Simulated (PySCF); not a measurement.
Excited-state calculation of Si$_{3}$H$_{5}$BrO$_{3}$

- system: Si$_{3}$H$_{5}$BrO$_{3}$, SMILES Br[SiH]1O[SiH2]O[SiH2]O1
- method: TDDFT CAM-B3LYP/def2-SVPD, vertical, gas phase, core orbitals frozen in the response (PySCF 2.14.0)

The geometry comes from this level: PBE0-D3(BJ)/def2-SVP.

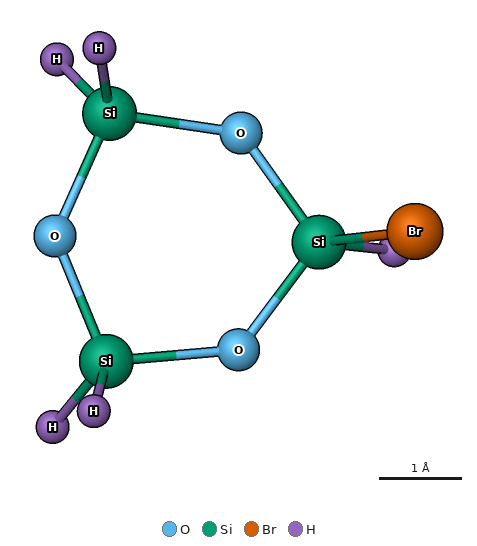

Figure 1. The input geometry (ball-and-stick view, seen on its broad side).

## Input file
```
{"job": {"kind": "uv", "xc": "CAM-B3LYP", "basis": "def2-SVPD", "nstates": 6, "ntriplets": 2, "ip": true}, "charge": 0, "multiplicity": 1}
O     -0.023658    -1.543616     0.115266
Si     1.263992    -0.972908    -0.783137
O      1.031057     0.661789    -0.974064
Si    -0.133240     1.714703    -0.427747
O     -1.239562     0.809501     0.436985
Si    -1.184498    -0.748763     0.978701
Br    -0.622124    -0.750791     3.120354
H      1.250545    -1.643343    -2.106718
H      2.532022    -1.212519    -0.049952
H      0.489539     2.726665     0.461589
H     -0.830647     2.338179    -1.579428
H     -2.494842    -1.406165     0.825705
```

The first line tells a small driver script what to run in PySCF; the rest is the geometry in Å.

Hardware: 1 CPU thread, shared host.

Run as:
```bash
OMP_NUM_THREADS=1 python <driver script> task.json out
```

## What the program printed
```
coarse grid: 54472 points
cycle   1  E = -3670.7144211931  dE = -1.090e-01  |g| = 1.167e+00  |ddm| = 7.342e+00
cycle   2  E = -3670.5435320885  dE =  1.709e-01  |g| = 1.530e+00  |ddm| = 5.875e+00
cycle   3  E = -3670.9704067938  dE = -4.269e-01  |g| = 7.372e-02  |ddm| = 2.463e+00
cycle   4  E = -3670.9716998028  dE = -1.293e-03  |g| = 2.979e-02  |ddm| = 2.813e-01
cycle   5  E = -3670.9719506649  dE = -2.509e-04  |g| = 8.407e-03  |ddm| = 1.442e-01
cycle   6  E = -3670.9719613642  dE = -1.070e-05  |g| = 1.083e-03  |ddm| = 2.660e-02
cycle   7  E = -3670.9719616336  dE = -2.693e-07  |g| = 7.576e-04  |ddm| = 4.703e-03
final grid: 109336 points
cycle   8  E = -3670.9718644412  dE =  5.343e-08  |g| = 1.036e-03  |ddm| = 5.082e-03
cycle   9  E = -3670.9718642245  dE =  2.168e-07  |g| = 1.513e-03  |ddm| = 3.677e-03
cycle  10  E = -3670.9718646380  dE = -4.136e-07  |g| = 3.381e-05  |ddm| = 2.078e-03
cycle  11  E = -3670.9718646383  dE = -2.819e-10  |g| = 6.706e-06  |ddm| = 1.130e-04
```

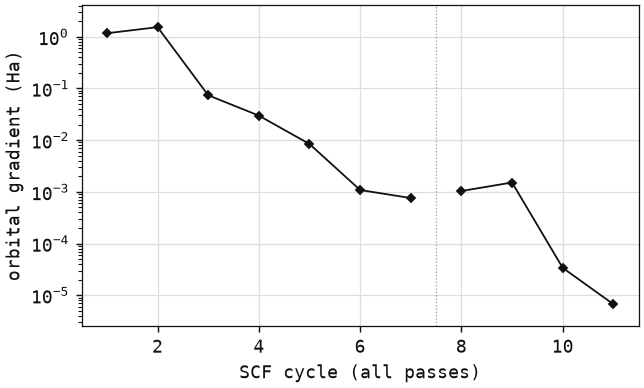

Figure 2. Convergence of the self-consistent field: orbital gradient against the SCF cycle. The dotted line marks the change from a coarse to the final integration grid. The first 7 cycles use a coarse grid, the final grid takes over at cycle 8, and the field converges after 11 cycles in all.

```
converged SCF energy = -3670.9718646383

Static polarisability (au): isotropic 96.055, principal 88.323 92.968 106.874

Singlet excitations
state   eV       nm        f      main configurations
  1   7.5391    164.5   0.02438   H->L+2 0.50, H->L+1 0.32
  2   7.5743    163.7   0.03970   H-1->L+2 0.50, H-1->L+1 0.32
  3   7.6589    161.9   0.00976   H-2->L+1 0.50, H-2->L 0.21
  4   7.8800    157.3   0.00751   H-2->L 0.49, H-2->L+1 0.12
  5   7.9207    156.5   0.00032   H-2->L+3 0.40, H-3->L+1 0.14, H->L 0.11
  6   8.0656    153.7   0.01766   H->L 0.63, H-3->L+1 0.09

Triplet excitations (Tamm-Dancoff, eV): 7.0700 7.0729
Vertical ionisation energy (delta-SCF) = 10.9176 eV
```

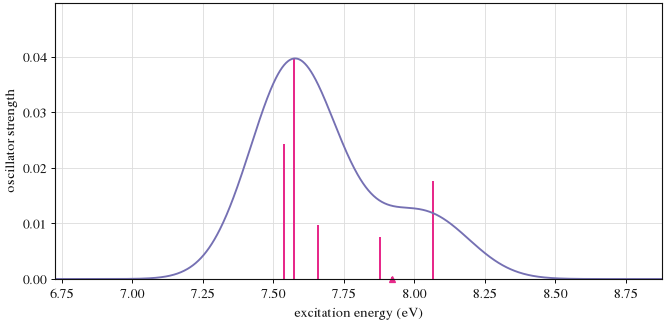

Figure 3. Computed excitations as sticks (degenerate states added up, dark ones marked on the axis), with a Gaussian envelope of 0.35 eV full width at half maximum, scaled to the tallest. Of the 6 states the lowest lies at 7.54 eV (f = 0.024); the strongest line is at 7.57 eV, or 164 nm (f = 0.040).

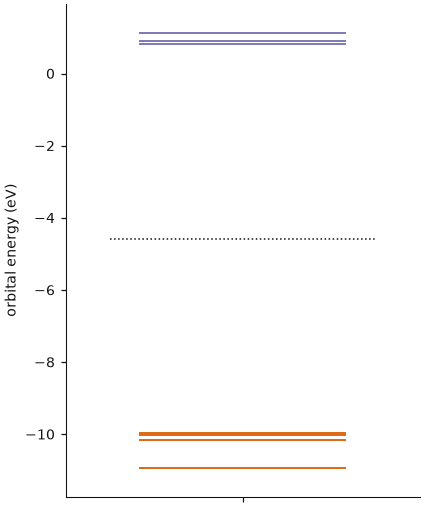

Figure 4. Orbital energies near the frontier; the dotted line parts filled from empty levels, and levels within 0.02 eV of each other stand side by side. Highest filled −9.97 eV, lowest empty 0.81 eV, 10.78 eV apart.

## Summary

- outcome: converged
- total energy: −3670.971865 hartree
- HOMO: −9.97 eV
- LUMO: 0.81 eV
- dipole moment: 1.38 D
- mean polarisability: 96.05 a.u.
- vertical ionisation energy: 10.92 eV
- lowest singlet excitation: 7.54 eV
- wall time: 6.7 min
- peak memory: 1.3 GiB

## Remarks

Spin–orbit coupling is left out, which matters for the heavy atoms.

Hardware: one thread of Arm Neoverse V1. The machine was shared with other jobs.
